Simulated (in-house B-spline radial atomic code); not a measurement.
The Ho⁸⁺ ion; electrons: [Kr] 4d10 4f10 5s2 5p1 (high spin). All runs are non-relativistic, spin-polarised and spherical, computed with an in-house B-spline radial code. Hartree-Fock is the average over the configuration. Wanted, and plotted below: the eigenvalue (eV) of the 4f down orbital by 5 methods.

The deepest is Hartree-Fock (−135.8) and the shallowest SCAN (−122.4), a spread of 13.4 eV. In order (eV): Hartree-Fock (−135.8), LDA (VWN5) (−123.8), PBE (−123.2), RPBE (−123.1), SCAN (−122.4). On the whole, exact exchange removes self-interaction and deepens occupied levels.

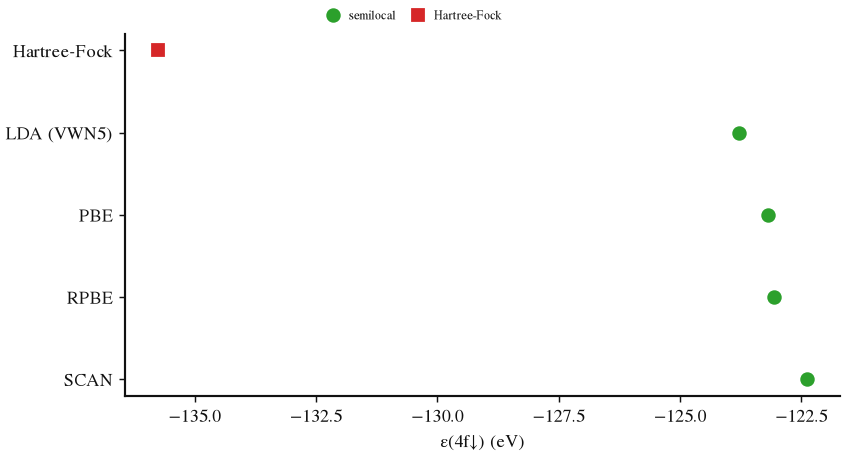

Cost: 5 timed runs behind this took 0.32 to 0.67 s of wall time each (median 0.5 s), on one thread (processor not recorded).
